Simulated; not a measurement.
## Molecular dynamics of Si₂H₅F (part 1 of 3)

System: Si₂H₅F.
Method: RKS PBE0/def2-SVP.

It belongs to a series of runs on one base structure; here: dynamics from the highest image of the converged band.

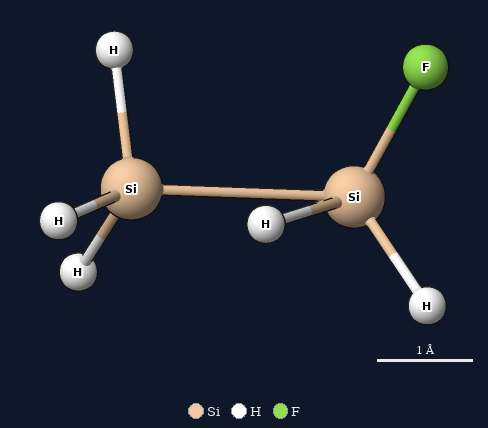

Fig. 1: The structure as given in the input (ball-and-stick view, seen on its broad side). Bond lengths as drawn: F–Si 1.64 Å, H–Si 1.49 to 1.68 Å and Si–Si 2.37 Å.

The input
```yaml
crystal:
  periodic: [false, false, false]
  atoms:
    - { symbol: Si, position_ang: [-0.336873, 0.169437, 0.176722] }
    - { symbol: Si, position_ang: [1.079207, -0.026346, 2.070578] }
    - { symbol: H, position_ang: [0.213843, -0.670512, 3.104209] }
    - { symbol: H, position_ang: [2.412223, -0.70997, 2.165995] }
    - { symbol: H, position_ang: [1.306998, 1.430954, 2.291351] }
    - { symbol: H, position_ang: [1.191291, -0.510705, 0.352156] }
    - { symbol: F, position_ang: [0.077213, 1.436778, -0.776741] }
    - { symbol: H, position_ang: [-0.482901, -1.013636, -0.733672] }
basis:
  gaussian: { orbitals: def2-SVP }
hamiltonian:
  xc: pbe0
md:
  timestep: 0.5
  n_steps: 200
  ensemble: nve
  temperature: 100.0
  initial_velocities: maxwell_boltzmann
  seed: 7212
```

Run on 1 thread of Arm Neoverse V2, 24 GiB of memory available, shared host.

Command:
```bash
dft run input.yaml --threads 1 --pin off --max-ram 2048MiB --backend cpu --events-out ev --progress --plain --runs-dir out
```

What the program printed
```
Engine: dft, aarch64-unknown-linux-gnu
Functional definition: PBE0
  parameter a = 0.25
  parameter kappa = 0.804
  parameter beta = 0.06672455060314922
  exchange = (1 - a)*pbe_x(kappa = kappa, mu = beta*pi^2/3) + a*exact_x
  correlation = pbe_c(beta = beta)
759 factors; integrals over basis functions are off by at most 3.4e-4 eV
mean field evaluation 1: about -18534.6733 eV, gradient 2.8e1 eV
mean field evaluation 2: about -18533.0356 eV, gradient 4.4e1 eV
mean field evaluation 4: about -18535.9371 eV, gradient 1.0e0 eV
mean field evaluation 8: about -18535.9410 eV, gradient 7.2e-3 eV
mean field -18535.94097410 eV, -681.1832666863 hartree, gradient 1.7e-5 eV, S^2 0.000000; 0 other end points of the search recorded, 0 dependent functions left out
the calculation of the forces begins
reference -18535.94099915 eV, -681.1832676067 hartree; 21, 21 occupied and 54, 54 virtual orbitals, 759 factors
md step     0: t =     0.00 fs  T =   100.0 K  F+E_penalty+E_count = -18535.94097410 eV  E_kin = 0.077556 eV  conserved = -18535.86341810 eV  (23 SCF iters)
these checks for a lower state are left out or cut short: starts, cluster_reference, orbital_swaps, neighbouring_geometries, increment
759 factors; integrals over basis functions are off by at most 3.4e-4 eV
mean field evaluation 16: about -18535.9403 eV, gradient 4.3e-4 eV
mean field -18535.93980994 eV, -681.1832239041 hartree, gradient 1.4e-5 eV, S^2 0.000000; 0 other end points of the search recorded, 0 dependent functions left out
the calculation of the forces begins
reference -18535.93983500 eV, -681.1832248249 hartree; 21, 21 occupied and 54, 54 virtual orbitals, 759 factors
md step     1: t =     0.50 fs  T =    98.5 K  F+E_penalty+E_count = -18535.93980994 eV  E_kin = 0.076402 eV  conserved = -18535.86340770 eV  (24 SCF iters)
[... from here on the SCF iterations and repeated set-up lines of each step are left out, up to the last step ...]
md step     2: t =     1.00 fs  T =    94.3 K  F+E_penalty+E_count = -18535.93651637 eV  E_kin = 0.073138 eV  conserved = -18535.86337882 eV  (22 SCF iters)
md step     3: t =     1.50 fs  T =    88.0 K  F+E_penalty+E_count = -18535.93154842 eV  E_kin = 0.068212 eV  conserved = -18535.86333688 eV  (22 SCF iters)
md step     4: t =     2.00 fs  T =    80.3 K  F+E_penalty+E_count = -18535.92556878 eV  E_kin = 0.062280 eV  conserved = -18535.86328855 eV  (22 SCF iters)
md step     5: t =     2.50 fs  T =    72.3 K  F+E_penalty+E_count = -18535.91934245 eV  E_kin = 0.056101 eV  conserved = -18535.86324118 eV  (23 SCF iters)
md step     6: t =     3.00 fs  T =    65.0 K  F+E_penalty+E_count = -18535.91361968 eV  E_kin = 0.050418 eV  conserved = -18535.86320185 eV  (23 SCF iters)
md step     7: t =     3.50 fs  T =    59.1 K  F+E_penalty+E_count = -18535.90902471 eV  E_kin = 0.045849 eV  conserved = -18535.86317600 eV  (22 SCF iters)
md step     8: t =     4.00 fs  T =    55.2 K  F+E_penalty+E_count = -18535.90596835 eV  E_kin = 0.042802 eV  conserved = -18535.86316658 eV  (22 SCF iters)
md step     9: t =     4.50 fs  T =    53.4 K  F+E_penalty+E_count = -18535.90459812 eV  E_kin = 0.041423 eV  conserved = -18535.86317473 eV  (21 SCF iters)
md step    10: t =     5.00 fs  T =    53.6 K  F+E_penalty+E_count = -18535.90478847 eV  E_kin = 0.041591 eV  conserved = -18535.86319765 eV  (22 SCF iters)
md step    11: t =     5.50 fs  T =    55.4 K  F+E_penalty+E_count = -18535.90617751 eV  E_kin = 0.042946 eV  conserved = -18535.86323104 eV  (22 SCF iters)
md step    12: t =     6.00 fs  T =    58.0 K  F+E_penalty+E_count = -18535.90823589 eV  E_kin = 0.044967 eV  conserved = -18535.86326920 eV  (22 SCF iters)
md step    13: t =     6.50 fs  T =    60.7 K  F+E_penalty+E_count = -18535.91035893 eV  E_kin = 0.047053 eV  conserved = -18535.86330585 eV  (21 SCF iters)
md step    14: t =     7.00 fs  T =    62.7 K  F+E_penalty+E_count = -18535.91196741 eV  E_kin = 0.048632 eV  conserved = -18535.86333500 eV  (23 SCF iters)
md step    15: t =     7.50 fs  T =    63.5 K  F+E_penalty+E_count = -18535.91260309 eV  E_kin = 0.049252 eV  conserved = -18535.86335128 eV  (22 SCF iters)
md step    16: t =     8.00 fs  T =    62.7 K  F+E_penalty+E_count = -18535.91200949 eV  E_kin = 0.048657 eV  conserved = -18535.86335232 eV  (23 SCF iters)
md step    17: t =     8.50 fs  T =    60.4 K  F+E_penalty+E_count = -18535.91018052 eV  E_kin = 0.046844 eV  conserved = -18535.86333650 eV  (22 SCF iters)
md step    18: t =     9.00 fs  T =    56.8 K  F+E_penalty+E_count = -18535.90737734 eV  E_kin = 0.044072 eV  conserved = -18535.86330561 eV  (22 SCF iters)
md step    19: t =     9.50 fs  T =    52.7 K  F+E_penalty+E_count = -18535.90409917 eV  E_kin = 0.040834 eV  conserved = -18535.86326469 eV  (22 SCF iters)
md step    20: t =    10.00 fs  T =    48.7 K  F+E_penalty+E_count = -18535.90100736 eV  E_kin = 0.037787 eV  conserved = -18535.86321988 eV  (25 SCF iters)
md step    21: t =    10.50 fs  T =    45.9 K  F+E_penalty+E_count = -18535.89881518 eV  E_kin = 0.035635 eV  conserved = -18535.86318015 eV  (23 SCF iters)
md step    22: t =    11.00 fs  T =    45.1 K  F+E_penalty+E_count = -18535.89815151 eV  E_kin = 0.034998 eV  conserved = -18535.86315390 eV  (22 SCF iters)
md step    23: t =    11.50 fs  T =    46.8 K  F+E_penalty+E_count = -18535.89943140 eV  E_kin = 0.036284 eV  conserved = -18535.86314718 eV  (22 SCF iters)
md step    24: t =    12.00 fs  T =    51.1 K  F+E_penalty+E_count = -18535.90276187 eV  E_kin = 0.039600 eV  conserved = -18535.86316222 eV  (22 SCF iters)
md step    25: t =    12.50 fs  T =    57.7 K  F+E_penalty+E_count = -18535.90790792 eV  E_kin = 0.044711 eV  conserved = -18535.86319664 eV  (22 SCF iters)
md step    26: t =    13.00 fs  T =    65.9 K  F+E_penalty+E_count = -18535.91432952 eV  E_kin = 0.051086 eV  conserved = -18535.86324356 eV  (22 SCF iters)
md step    27: t =    13.50 fs  T =    74.8 K  F+E_penalty+E_count = -18535.92128527 eV  E_kin = 0.057990 eV  conserved = -18535.86329539 eV  (22 SCF iters)
md step    28: t =    14.00 fs  T =    83.3 K  F+E_penalty+E_count = -18535.92796878 eV  E_kin = 0.064628 eV  conserved = -18535.86334099 eV  (23 SCF iters)
md step    29: t =    14.50 fs  T =    90.6 K  F+E_penalty+E_count = -18535.93366279 eV  E_kin = 0.070290 eV  conserved = -18535.86337313 eV  (23 SCF iters)
md step    30: t =    15.00 fs  T =    96.0 K  F+E_penalty+E_count = -18535.93786076 eV  E_kin = 0.074474 eV  conserved = -18535.86338693 eV  (23 SCF iters)
md step    31: t =    15.50 fs  T =    99.2 K  F+E_penalty+E_count = -18535.94034479 eV  E_kin = 0.076964 eV  conserved = -18535.86338128 eV  (24 SCF iters)
md step    32: t =    16.00 fs  T =   100.4 K  F+E_penalty+E_count = -18535.94120544 eV  E_kin = 0.077847 eV  conserved = -18535.86335890 eV  (24 SCF iters)
md step    33: t =    16.50 fs  T =    99.9 K  F+E_penalty+E_count = -18535.94080406 eV  E_kin = 0.077480 eV  conserved = -18535.86332424 eV  (24 SCF iters)
md step    34: t =    17.00 fs  T =    98.5 K  F+E_penalty+E_count = -18535.93969401 eV  E_kin = 0.076410 eV  conserved = -18535.86328439 eV  (24 SCF iters)
md step    35: t =    17.50 fs  T =    97.0 K  F+E_penalty+E_count = -18535.93851219 eV  E_kin = 0.075266 eV  conserved = -18535.86324659 eV  (23 SCF iters)
md step    36: t =    18.00 fs  T =    96.3 K  F+E_penalty+E_count = -18535.93786589 eV  E_kin = 0.074649 eV  conserved = -18535.86321673 eV  (23 SCF iters)
md step    37: t =    18.50 fs  T =    96.8 K  F+E_penalty+E_count = -18535.93823487 eV  E_kin = 0.075036 eV  conserved = -18535.86319923 eV  (23 SCF iters)
md step    38: t =    19.00 fs  T =    98.9 K  F+E_penalty+E_count = -18535.93990251 eV  E_kin = 0.076706 eV  conserved = -18535.86319621 eV  (23 SCF iters)
md step    39: t =    19.50 fs  T =   102.8 K  F+E_penalty+E_count = -18535.94292543 eV  E_kin = 0.079719 eV  conserved = -18535.86320666 eV  (23 SCF iters)
md step    40: t =    20.00 fs  T =   108.2 K  F+E_penalty+E_count = -18535.94714416 eV  E_kin = 0.083916 eV  conserved = -18535.86322793 eV  (22 SCF iters)
md step    41: t =    20.50 fs  T =   114.7 K  F+E_penalty+E_count = -18535.95222489 eV  E_kin = 0.088969 eV  conserved = -18535.86325596 eV  (22 SCF iters)
md step    42: t =    21.00 fs  T =   121.8 K  F+E_penalty+E_count = -18535.95772255 eV  E_kin = 0.094436 eV  conserved = -18535.86328626 eV  (24 SCF iters)
md step    43: t =    21.50 fs  T =   128.7 K  F+E_penalty+E_count = -18535.96315212 eV  E_kin = 0.099837 eV  conserved = -18535.86331494 eV  (22 SCF iters)
md step    44: t =    22.00 fs  T =   135.0 K  F+E_penalty+E_count = -18535.96805572 eV  E_kin = 0.104718 eV  conserved = -18535.86333797 eV  (24 SCF iters)
md step    45: t =    22.50 fs  T =   140.2 K  F+E_penalty+E_count = -18535.97206261 eV  E_kin = 0.108710 eV  conserved = -18535.86335284 eV  (24 SCF iters)
md step    46: t =    23.00 fs  T =   143.9 K  F+E_penalty+E_count = -18535.97493332 eV  E_kin = 0.111576 eV  conserved = -18535.86335771 eV  (24 SCF iters)
md step    47: t =    23.50 fs  T =   146.0 K  F+E_penalty+E_count = -18535.97658983 eV  E_kin = 0.113238 eV  conserved = -18535.86335201 eV  (24 SCF iters)
md step    48: t =    24.00 fs  T =   146.7 K  F+E_penalty+E_count = -18535.97712691 eV  E_kin = 0.113791 eV  conserved = -18535.86333573 eV  (24 SCF iters)
md step    49: t =    24.50 fs  T =   146.3 K  F+E_penalty+E_count = -18535.97680559 eV  E_kin = 0.113495 eV  conserved = -18535.86331089 eV  (22 SCF iters)
md step    50: t =    25.00 fs  T =   145.4 K  F+E_penalty+E_count = -18535.97602116 eV  E_kin = 0.112740 eV  conserved = -18535.86328090 eV  (22 SCF iters)
md step    51: t =    25.50 fs  T =   144.4 K  F+E_penalty+E_count = -18535.97524785 eV  E_kin = 0.111997 eV  conserved = -18535.86325054 eV  (22 SCF iters)
md step    52: t =    26.00 fs  T =   144.1 K  F+E_penalty+E_count = -18535.97496280 eV  E_kin = 0.111738 eV  conserved = -18535.86322527 eV  (22 SCF iters)
md step    53: t =    26.50 fs  T =   144.9 K  F+E_penalty+E_count = -18535.97556048 eV  E_kin = 0.112350 eV  conserved = -18535.86321025 eV  (22 SCF iters)
md step    54: t =    27.00 fs  T =   147.1 K  F+E_penalty+E_count = -18535.97727350 eV  E_kin = 0.114065 eV  conserved = -18535.86320874 eV  (22 SCF iters)
md step    55: t =    27.50 fs  T =   150.7 K  F+E_penalty+E_count = -18535.98012135 eV  E_kin = 0.116900 eV  conserved = -18535.86322145 eV  (22 SCF iters)
md step    56: t =    28.00 fs  T =   155.6 K  F+E_penalty+E_count = -18535.98390073 eV  E_kin = 0.120655 eV  conserved = -18535.86324536 eV  (22 SCF iters)
md step    57: t =    28.50 fs  T =   161.1 K  F+E_penalty+E_count = -18535.98822825 eV  E_kin = 0.124952 eV  conserved = -18535.86327605 eV  (22 SCF iters)
md step    58: t =    29.00 fs  T =   166.7 K  F+E_penalty+E_count = -18535.99262104 eV  E_kin = 0.129315 eV  conserved = -18535.86330625 eV  (22 SCF iters)
md step    59: t =    29.50 fs  T =   171.8 K  F+E_penalty+E_count = -18535.99660530 eV  E_kin = 0.133276 eV  conserved = -18535.86332909 eV  (22 SCF iters)
md step    60: t =    30.00 fs  T =   176.0 K  F+E_penalty+E_count = -18535.99982125 eV  E_kin = 0.136482 eV  conserved = -18535.86333964 eV  (24 SCF iters)
md step    61: t =    30.50 fs  T =   178.9 K  F+E_penalty+E_count = -18536.00210086 eV  E_kin = 0.138765 eV  conserved = -18535.86333577 eV  (24 SCF iters)
md step    62: t =    31.00 fs  T =   180.8 K  F+E_penalty+E_count = -18536.00350217 eV  E_kin = 0.140183 eV  conserved = -18535.86331904 eV  (24 SCF iters)
md step    63: t =    31.50 fs  T =   181.8 K  F+E_penalty+E_count = -18536.00429101 eV  E_kin = 0.140999 eV  conserved = -18535.86329235 eV  (22 SCF iters)
md step    64: t =    32.00 fs  T =   182.6 K  F+E_penalty+E_count = -18536.00488370 eV  E_kin = 0.141622 eV  conserved = -18535.86326205 eV  (24 SCF iters)
md step    65: t =    32.50 fs  T =   183.8 K  F+E_penalty+E_count = -18536.00575553 eV  E_kin = 0.142521 eV  conserved = -18535.86323426 eV  (22 SCF iters)
md step    66: t =    33.00 fs  T =   185.8 K  F+E_penalty+E_count = -18536.00734400 eV  E_kin = 0.144130 eV  conserved = -18535.86321433 eV  (22 SCF iters)
md step    67: t =    33.50 fs  T =   189.2 K  F+E_penalty+E_count = -18536.00996360 eV  E_kin = 0.146757 eV  conserved = -18535.86320638 eV  (23 SCF iters)
md step    68: t =    34.00 fs  T =   194.1 K  F+E_penalty+E_count = -18536.01374650 eV  E_kin = 0.150535 eV  conserved = -18535.86321156 eV  (23 SCF iters)
md step    69: t =    34.50 fs  T =   200.4 K  F+E_penalty+E_count = -18536.01862071 eV  E_kin = 0.155392 eV  conserved = -18535.86322860 eV  (23 SCF iters)
md step    70: t =    35.00 fs  T =   207.7 K  F+E_penalty+E_count = -18536.02432498 eV  E_kin = 0.161070 eV  conserved = -18535.86325520 eV  (23 SCF iters)
md step    71: t =    35.50 fs  T =   215.5 K  F+E_penalty+E_count = -18536.03045096 eV  E_kin = 0.167164 eV  conserved = -18535.86328737 eV  (23 SCF iters)
md step    72: t =    36.00 fs  T =   223.3 K  F+E_penalty+E_count = -18536.03650572 eV  E_kin = 0.173186 eV  conserved = -18535.86331989 eV  (23 SCF iters)
md step    73: t =    36.50 fs  T =   230.3 K  F+E_penalty+E_count = -18536.04198499 eV  E_kin = 0.178636 eV  conserved = -18535.86334921 eV  (23 SCF iters)
md step    74: t =    37.00 fs  T =   236.0 K  F+E_penalty+E_count = -18536.04643986 eV  E_kin = 0.183069 eV  conserved = -18535.86337119 eV  (22 SCF iters)
md step    75: t =    37.50 fs  T =   240.0 K  F+E_penalty+E_count = -18536.04953931 eV  E_kin = 0.186156 eV  conserved = -18535.86338297 eV  (23 SCF iters)
md step    76: t =    38.00 fs  T =   242.1 K  F+E_penalty+E_count = -18536.05111704 eV  E_kin = 0.187734 eV  conserved = -18535.86338281 eV  (23 SCF iters)
md step    77: t =    38.50 fs  T =   242.2 K  F+E_penalty+E_count = -18536.05120022 eV  E_kin = 0.187830 eV  conserved = -18535.86336976 eV  (23 SCF iters)
md step    78: t =    39.00 fs  T =   240.7 K  F+E_penalty+E_count = -18536.05001824 eV  E_kin = 0.186673 eV  conserved = -18535.86334501 eV  (23 SCF iters)
md step    79: t =    39.50 fs  T =   238.1 K  F+E_penalty+E_count = -18536.04798401 eV  E_kin = 0.184673 eV  conserved = -18535.86331140 eV  (23 SCF iters)
md step    80: t =    40.00 fs  T =   235.2 K  F+E_penalty+E_count = -18536.04564692 eV  E_kin = 0.182373 eV  conserved = -18535.86327359 eV  (23 SCF iters)
md step    81: t =    40.50 fs  T =   232.6 K  F+E_penalty+E_count = -18536.04361796 eV  E_kin = 0.180380 eV  conserved = -18535.86323766 eV  (24 SCF iters)
md step    82: t =    41.00 fs  T =   231.1 K  F+E_penalty+E_count = -18536.04247278 eV  E_kin = 0.179262 eV  conserved = -18535.86321029 eV  (22 SCF iters)
md step    83: t =    41.50 fs  T =   231.4 K  F+E_penalty+E_count = -18536.04264653 eV  E_kin = 0.179449 eV  conserved = -18535.86319715 eV  (22 SCF iters)
md step    84: t =    42.00 fs  T =   233.6 K  F+E_penalty+E_count = -18536.04434279 eV  E_kin = 0.181140 eV  conserved = -18535.86320250 eV  (22 SCF iters)
md step    85: t =    42.50 fs  T =   237.6 K  F+E_penalty+E_count = -18536.04747483 eV  E_kin = 0.184249 eV  conserved = -18535.86322585 eV  (22 SCF iters)
md step    86: t =    43.00 fs  T =   242.9 K  F+E_penalty+E_count = -18536.05166693 eV  E_kin = 0.188403 eV  conserved = -18535.86326431 eV  (24 SCF iters)
md step    87: t =    43.50 fs  T =   248.9 K  F+E_penalty+E_count = -18536.05631182 eV  E_kin = 0.193002 eV  conserved = -18535.86331013 eV  (24 SCF iters)
md step    88: t =    44.00 fs  T =   254.4 K  F+E_penalty+E_count = -18536.06068684 eV  E_kin = 0.197333 eV  conserved = -18535.86335414 eV  (24 SCF iters)
md step    89: t =    44.50 fs  T =   258.8 K  F+E_penalty+E_count = -18536.06409701 eV  E_kin = 0.200710 eV  conserved = -18535.86338725 eV  (24 SCF iters)
md step    90: t =    45.00 fs  T =   261.2 K  F+E_penalty+E_count = -18536.06601543 eV  E_kin = 0.202613 eV  conserved = -18535.86340266 eV  (24 SCF iters)
md step    91: t =    45.50 fs  T =   261.5 K  F+E_penalty+E_count = -18536.06618801 eV  E_kin = 0.202790 eV  conserved = -18535.86339798 eV  (24 SCF iters)
md step    92: t =    46.00 fs  T =   259.6 K  F+E_penalty+E_count = -18536.06467768 eV  E_kin = 0.201303 eV  conserved = -18535.86337437 eV  (24 SCF iters)
md step    93: t =    46.50 fs  T =   256.0 K  F+E_penalty+E_count = -18536.06184497 eV  E_kin = 0.198508 eV  conserved = -18535.86333691 eV  (24 SCF iters)
md step    94: t =    47.00 fs  T =   251.4 K  F+E_penalty+E_count = -18536.05827108 eV  E_kin = 0.194978 eV  conserved = -18535.86329320 eV  (24 SCF iters)
md step    95: t =    47.50 fs  T =   246.8 K  F+E_penalty+E_count = -18536.05464413 eV  E_kin = 0.191394 eV  conserved = -18535.86325013 eV  (22 SCF iters)
md step    96: t =    48.00 fs  T =   243.0 K  F+E_penalty+E_count = -18536.05164057 eV  E_kin = 0.188426 eV  conserved = -18535.86321472 eV  (22 SCF iters)
md step    97: t =    48.50 fs  T =   240.6 K  F+E_penalty+E_count = -18536.04981879 eV  E_kin = 0.186627 eV  conserved = -18535.86319139 eV  (22 SCF iters)
md step    98: t =    49.00 fs  T =   240.3 K  F+E_penalty+E_count = -18536.04954806 eV  E_kin = 0.186366 eV  conserved = -18535.86318212 eV  (22 SCF iters)
md step    99: t =    49.50 fs  T =   242.1 K  F+E_penalty+E_count = -18536.05097681 eV  E_kin = 0.187790 eV  conserved = -18535.86318645 eV  (22 SCF iters)
md step   100: t =    50.00 fs  T =   246.1 K  F+E_penalty+E_count = -18536.05403779 eV  E_kin = 0.190836 eV  conserved = -18535.86320210 eV  (22 SCF iters)
md step   101: t =    50.50 fs  T =   251.8 K  F+E_penalty+E_count = -18536.05848097 eV  E_kin = 0.195255 eV  conserved = -18535.86322608 eV  (22 SCF iters)
md step   102: t =    51.00 fs  T =   258.7 K  F+E_penalty+E_count = -18536.06392139 eV  E_kin = 0.200666 eV  conserved = -18535.86325506 eV  (24 SCF iters)
md step   103: t =    51.50 fs  T =   266.4 K  F+E_penalty+E_count = -18536.06989289 eV  E_kin = 0.206607 eV  conserved = -18535.86328564 eV  (24 SCF iters)
md step   104: t =    52.00 fs  T =   274.1 K  F+E_penalty+E_count = -18536.07590197 eV  E_kin = 0.212587 eV  conserved = -18535.86331507 eV  (24 SCF iters)
md step   105: t =    52.50 fs  T =   281.3 K  F+E_penalty+E_count = -18536.08147728 eV  E_kin = 0.218137 eV  conserved = -18535.86334041 eV  (23 SCF iters)
md step   106: t =    53.00 fs  T =   287.4 K  F+E_penalty+E_count = -18536.08621694 eV  E_kin = 0.222858 eV  conserved = -18535.86335868 eV  (23 SCF iters)
```

Time and hardware: the PBE0/def2-SVP dynamics run behind this (8 atoms in its input) took 7.1 min of wall time on one thread of Arm Neoverse V2. The machine was shared with other jobs. The program was a development build.
